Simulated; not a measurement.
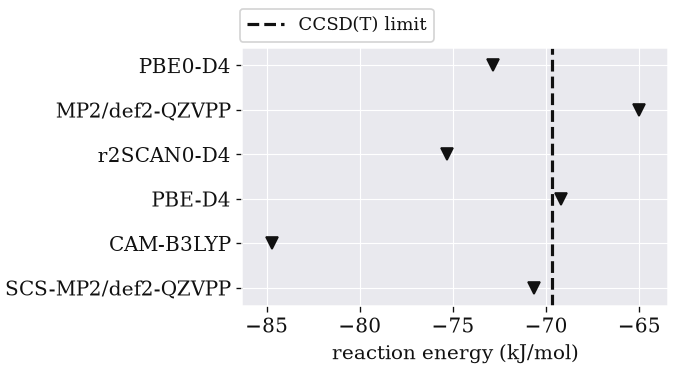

Electronic reaction energy of C₃H₉NSn (C[CH](C)[Sn][NH2]) [singlet] + H₂ ([H][H]) → C₂H₇NSn (C[CH2][Sn][NH2]) [singlet] + CH₄ (C) (SMILES in brackets) at several levels (functionals in def2-TZVPP unless a basis is named), isolated molecules at PBE0-D4 triple-zeta geometries, minima by their frequencies, no zero-point or thermal terms. The line is frozen-core CCSD(T) at the basis limit (MP2 extrapolated from triple and quadruple zeta, plus CCSD(T) less MP2 in a smaller set). No dispersion term is added to CAM-B3LYP. The distance of MP2/def2-QZVPP and SCS-MP2/def2-QZVPP to the limit includes basis error. Core potentials past Kr.

What range do the values span, the line included?

Answer. From −84.7 kJ/mol (CAM-B3LYP) to −65.0 kJ/mol (MP2/def2-QZVPP).

Which level comes closest to the line (CCSD(T) limit), and which misses most?

Answer. Closest PBE-D4 (−69.2 kJ/mol), against −69.7 kJ/mol; farthest CAM-B3LYP (−84.7 kJ/mol).

Note: outer-core shells are correlated without core-valence functions, which makes the correlated values less sure; spin-orbit coupling is left out, and with Sn it can shift these values; one conformer of each flexible molecule.
